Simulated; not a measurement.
The Pu⁹¹⁺ ion in the configuration [He] 2s1. Theory: Dirac Kohn-Sham, PBE, spin-unpolarised, spherical densities, point nucleus (computed with the in-house radial solver).

```
Z 94
configuration [He] 2s1 2p0 3s0 3d0
relativity Dirac
functional pbe,pbe
spin unpolarised
j_filling energy
nucleus point
c 137.035999084
```

Wanted: the large and small radial components of the 2s1/2 spinor.

The spinor has κ = −1: the large component has l = 0 and 1 radial node (r = 0.0159 bohr), the small one has l = 1. The small component carries 3.4 % of the norm; ⟨r⟩ = 0.0525 bohr and the eigenvalue is −34.54 keV.

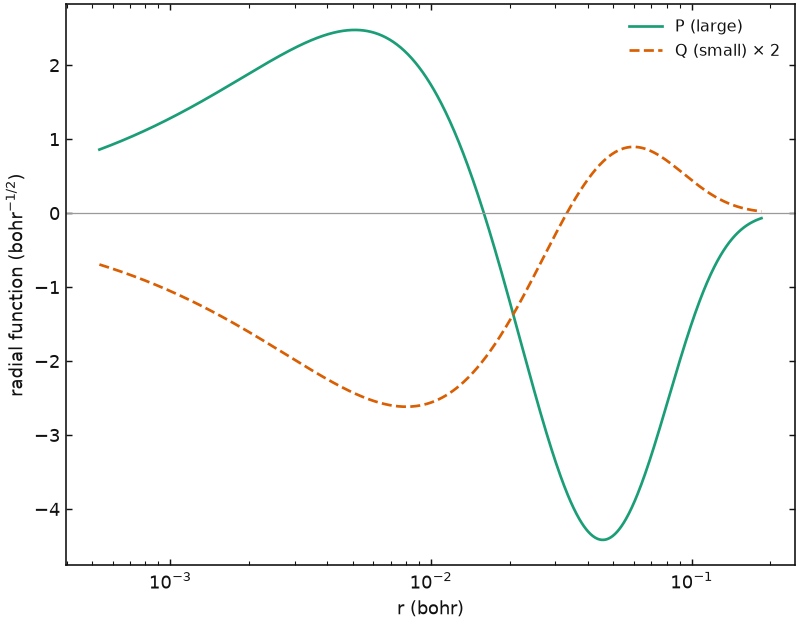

The run behind this took 0.04 s (wall time) on one thread (processor not recorded).
